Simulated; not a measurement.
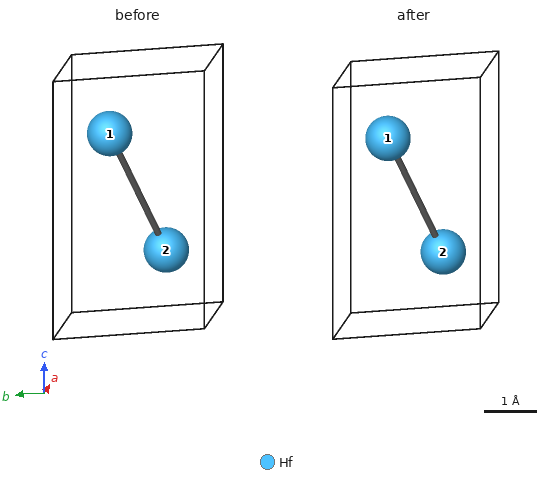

The structure of a crystal of Hf (built on the hcp type) before (left) and after (right) a relaxation, at one scale.

Style: ball-and-stick. Shown: the cell of the calculation, from a free direction.

Method: DFT LDA, scalar-relativistic, plane waves, PAW. Settings: plane-wave cutoff 600 eV; k-point mesh 16 × 16 × 8; occupations gaussian; smearing width 0.05 eV; no spin polarisation; cell and atoms relaxed; force threshold 0.01 eV/Å; at most 60 steps.

Describe what moved and what it gained.

The energy falls by 42.5 meV per atom in 4 accepted moves (5 points after the start). All forces vanish by symmetry, so only the cell relaxes. The pressure goes from −7.91 to 0.00 GPa. The SCF was repeated once at an unchanged geometry on a basis and grid sized afresh for the cell, which shifted the energy by less than 0.05 meV per atom at most. No atom moves by more than 0.005 Å relative to the cell. The volume changes by −7.3 %, with a = b 3.200 → 3.120 Å (−2.5 %), c 5.062 → 4.936 Å (−2.5 %). Some distances before and after: Hf1–Hf1 3.200 → 3.120 Å, Hf1–Hf2 3.134 → 3.056 Å. The space group stays P6_3/mmc (No. 194). The run took about 3 core-minutes on a shared host.
